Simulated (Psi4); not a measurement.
**C3H5NO (methoxyacetonitrile) at CCSD/cc-pVDZ**

Aim: the vertical ionisation energy of C3H5NO (methoxyacetonitrile) at CCSD/cc-pVDZ, from 2 runs. 

Program for the calculation: Psi4 1.11.

### Step 1. Starting point

C3H5NO: 10 atoms, total charge 0, spin state singlet. SMILES: `COCC#N`. Geometry: relaxed at PBE0-D4/def2-TZVP. This is one conformer, not always the lowest.

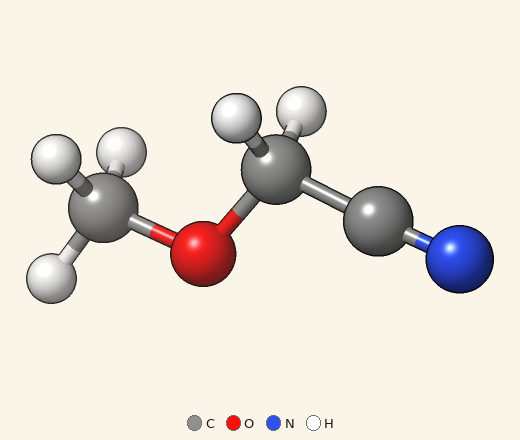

Viewed from a chosen angle; carbon grey, oxygen red, nitrogen blue, hydrogen white.

### Step 2. A single-point energy at CCSD/cc-pVDZ

job.py reads:

```python
import psi4

psi4.set_memory(1600000000)
psi4.set_num_threads(1)
psi4.core.set_output_file('psi4.out', False)

m = psi4.geometry("""
C      0.00472432    -0.30632460    -2.85235261
O      1.26536061    -0.21032652    -0.51532831
C     -0.41063749     0.21920823     1.47417535
C      0.97944505     0.30273413     3.85352951
N      2.01501497     0.37945701     5.75875139
H     -0.96527210     1.48116734    -3.26355702
H      1.43335727    -0.64458558    -4.29383570
H     -1.38592514    -1.84550653    -2.90016268
H     -1.84267194    -1.28350198     1.60966871
H     -1.42371966     2.02200695     1.24873102
units au
symmetry c1
no_reorient
no_com
""")

options = {'reference': 'rhf', 'puream': True, 'e_convergence': 1e-09, 'd_convergence': 1e-08, 'scf_type': 'pk', 'num_frozen_docc': 5}
psi4.set_options(options)

energy_value, wavefunction = psi4.energy("ccsd/cc-pVDZ", return_wfn=True)
print(f'total energy {energy_value:.8f} hartree = {energy_value * 27.211386:.5f} eV')
for k, v in sorted(psi4.core.scalar_variables().items()):
    print(f'{k:45s} {v:18.10f}')
```

Launch:

```bash
$ python job.py
```

psi4.out:

```text
[...]
  Running in c1 symmetry.
[...]
  Nuclear repulsion =  157.940047113627145
[...]
  Multiplicity = 1
[...]
  Nalpha       = 19
  Nbeta        = 19
[...]
    Number of basis functions: 95
[...]
   @RHF iter   1:  -245.69648550797007   -9.89023e-01   4.65145e-03 DIIS/ADIIS
[...]
   @RHF iter  13:  -245.81128092155745   -3.86535e-12   4.46753e-09 DIIS
[...]
    Orbital Energies [Eh]
    ---------------------
    Doubly Occupied:
       1A    -20.591501     2A    -15.581509     3A    -11.344235
       4A    -11.301839     5A    -11.280482     6A     -1.421324
       7A     -1.226487     8A     -1.037089     9A     -0.924782
      10A     -0.739639    11A     -0.707128    12A     -0.689053
      13A     -0.603142    14A     -0.598624    15A     -0.553393
      16A     -0.519833    17A     -0.477227    18A     -0.472510
      19A     -0.447382
[...]
  @RHF Final Energy:  -245.81128092155745
   => Energetics <=
    Nuclear Repulsion Energy =            157.9400471136271449
    One-Electron Energy =                -646.4682935402288422
    Two-Electron Energy =                 242.7169655050442429
    Total Energy =                       -245.8112809215574543
[...]
 Multipole Moments:
 ------------------------------------------------------------------------------------
     Multipole            Electronic (a.u.)      Nuclear  (a.u.)        Total (a.u.)
 ------------------------------------------------------------------------------------
 L = 1.  Multiply by 2.5417464519 to convert [e a0] to [Debye]
 Dipole X            :        -24.7625084           23.4849494           -1.2775590
 Dipole Y            :         -1.9982981            1.9968737           -0.0014244
 Dipole Z            :        -44.9363680           43.4415911           -1.4947769
 Magnitude           :                                                    1.9663461
[...]
      * MP2 total energy                      = -246.551599955072817
[...]
      * CCSD total energy                     = -246.588748064318651
```

Standard output:

```text
total energy -246.58874806 hartree = -6710.02161 eV
CC D1 DIAGNOSTIC                                    0.0296408709
CC D2 DIAGNOSTIC                                    0.1746474965
CC NEW D1 DIAGNOSTIC                                0.0296408709
CC T1 DIAGNOSTIC                                    0.0115664420
CCSD CORRELATION ENERGY                            -0.7774671428
CCSD DOUBLES ENERGY                                -0.7774671428
CCSD ITERATIONS                                    16.0000000000
CCSD OPPOSITE-SPIN CORRELATION ENERGY              -0.6140488297
CCSD SAME-SPIN CORRELATION ENERGY                  -0.1634183131
CCSD SINGLES ENERGY                                 0.0000000000
CCSD TOTAL ENERGY                                -246.5887480643
CURRENT CORRELATION ENERGY                         -0.7774671428
CURRENT ENERGY                                   -246.5887480643
CURRENT REFERENCE ENERGY                         -245.8112809216
DD SOLVATION ENERGY                                 0.0000000000
HF KINETIC ENERGY                                 245.5906902925
HF POTENTIAL ENERGY                              -491.4019712140
HF TOTAL ENERGY                                  -245.8112809216
HF VIRIAL RATIO                                     2.0008982044
MP2 CORRELATION ENERGY                             -0.7403190335
MP2 DOUBLES ENERGY                                 -0.7403190335
MP2 OPPOSITE-SPIN CORRELATION ENERGY               -0.5540269461
MP2 SAME-SPIN CORRELATION ENERGY                   -0.1862920874
MP2 SINGLES ENERGY                                 -0.0000000000
MP2 TOTAL ENERGY                                 -246.5515999551
NUCLEAR REPULSION ENERGY                          157.9400471136
ONE-ELECTRON ENERGY                              -646.4682935402
PCM POLARIZATION ENERGY                             0.0000000000
PE ENERGY                                           0.0000000000
SCF ITERATION ENERGY                             -245.8112809216
SCF ITERATIONS                                     13.0000000000
SCF TOTAL ENERGY                                 -245.8112809216
TWO-ELECTRON ENERGY                               242.7169655050
```

It took 44 s on 1 thread of Intel Xeon Platinum 8259CL at 2.50GHz (Skylake/Cascade Lake), shared host; peak memory 0.7 GiB.

### Step 3. The doublet cation, same level

calc.inp reads:

```
memory 1600 MB

molecule {
  1 2
  C
  O 1 r2
  C 2 r3 1 a3
  C 3 r4 2 a4 1 d4
  N 4 r5 2 a5 3 d5
  H 1 r6 2 a6 3 d6
  H 1 r7 6 a7 2 d7
  H 1 r8 7 a8 6 d8
  H 3 r9 2 a9 1 d9
  H 3 r10 9 a10 2 d10

  r2 = 1.406069
  r3 = 1.395222
  a3 = 111.59104
  r4 = 1.458902
  a4 = 109.61239
  d4 = 179.98427
  r5 = 1.148225
  a5 = 147.49903
  d5 = -179.99912
  r6 = 1.097977
  a6 = 111.40671
  d6 = 60.80372
  r7 = 1.08878
  a7 = 109.11072
  d7 = -117.94219
  r8 = 1.097998
  a8 = 109.10327
  d8 = 118.66681
  r9 = 1.100793
  a9 = 111.658
  d9 = 60.06611
  r10 = 1.100796
  a10 = 107.32846
  d10 = 122.66944
  symmetry c1
  no_reorient
  no_com
}

set {
  basis           cc-pVDZ
  reference       uhf
  puream          true
  e_convergence   1e-09
  d_convergence   1e-08
  scf_type        pk
  num_frozen_docc 5
  maxiter         100
}

energy("ccsd")
print_variables()
```

Launch:

```bash
$ psi4 -i calc.inp -o calc.out -n 1
```

calc.out:

```text
[...]
  Running in c1 symmetry.
[...]
  Nuclear repulsion =  157.940023903018215
[...]
  Multiplicity = 2
[...]
  Nalpha       = 19
  Nbeta        = 18
[...]
    Number of basis functions: 95
[...]
   @UHF iter   1:  -245.26558411071071   -5.58123e-01   5.23417e-03 ADIIS/DIIS
[...]
   @UHF iter  24:  -245.45315854797443   -2.07478e-12   6.73541e-09 DIIS
[...]
   @S^2 Observed:                7.666095989E-01
[...]
    Orbital Energies [Eh]
    ---------------------
    Alpha Occupied:
       1A    -21.049286     2A    -15.778371     3A    -11.599248
       4A    -11.557927     5A    -11.467661     6A     -1.850281
       7A     -1.416156     8A     -1.318909     9A     -1.207962
      10A     -1.105671    11A     -1.046997    12A     -1.008118
      13A     -0.888357    14A     -0.865772    15A     -0.818743
      16A     -0.815468    17A     -0.736824    18A     -0.660108
      19A     -0.651535
    Alpha Virtual:
      20A     -0.060640    21A     -0.026054    22A     -0.009138
      23A      0.010974    24A      0.043616    25A      0.047782
[...]
  @UHF Final Energy:  -245.45315854797443
   => Energetics <=
    Nuclear Repulsion Energy =            157.9400239030182149
    One-Electron Energy =                -636.4150199916120982
    Two-Electron Energy =                 233.0218375406194866
    Total Energy =                       -245.4531585479744251
  UHF NO Occupations:
  HONO-2 :   17  A 1.9977434
  HONO-1 :   18  A 1.9976768
[...]
 Multipole Moments:
 ------------------------------------------------------------------------------------
     Multipole            Electronic (a.u.)      Nuclear  (a.u.)        Total (a.u.)
 ------------------------------------------------------------------------------------
 L = 1.  Multiply by 2.5417464519 to convert [e a0] to [Debye]
 Dipole X            :          0.0005200           -0.0011298           -0.0006099
 Dipole Y            :          0.0540410           -0.0383388            0.0157022
 Dipole Z            :          4.6650719           -8.0686220           -3.4035502
 Magnitude           :                                                    3.4035864
[...]
      * MP2 total energy                      = -246.150595733404884
[...]
      * CCSD total energy                     = -246.200512741021555
[...]
```

Wall time 3.2 min (1 thread of Intel Xeon Platinum 8259CL at 2.50GHz (Skylake/Cascade Lake), shared host); peak memory 0.73 GiB.

### Step 4. Results

Level: CCSD/cc-pVDZ, 5 core orbitals frozen.

| quantity | value |
| --- | --- |
| singlet C3H5NO: total energy | -246.58875 Eh |
| singlet C3H5NO: HOMO energy (Hartree–Fock orbitals) | -12.17 eV |
| singlet C3H5NO: LUMO energy (Hartree–Fock orbitals) | 4.18 eV |
| singlet C3H5NO: HOMO–LUMO gap (Hartree–Fock orbitals) | 16.36 eV |
| singlet C3H5NO: correlation energy (5 core orbitals frozen) | -777.5 mEh |
| singlet C3H5NO: T1 diagnostic | 0.012 |
| doublet cation: total energy | -246.20051 Eh |
| doublet cation: HOMO energy (Hartree–Fock orbitals) (highest over α and β) | -17.73 eV |
| doublet cation: LUMO energy (Hartree–Fock orbitals) (lowest over α and β) | -7.03 eV |
| doublet cation: correlation energy (5 core orbitals frozen) | -747.4 mEh |
| doublet cation: ⟨S²⟩ of the reference determinant | 0.767 |
| doublet cation: T1 diagnostic | 0.037 |
| vertical ionisation energy (to the doublet cation) | 10.564 eV |

**Reading.** Removing an electron at fixed nuclei costs 10.56 eV (1019 kJ/mol).
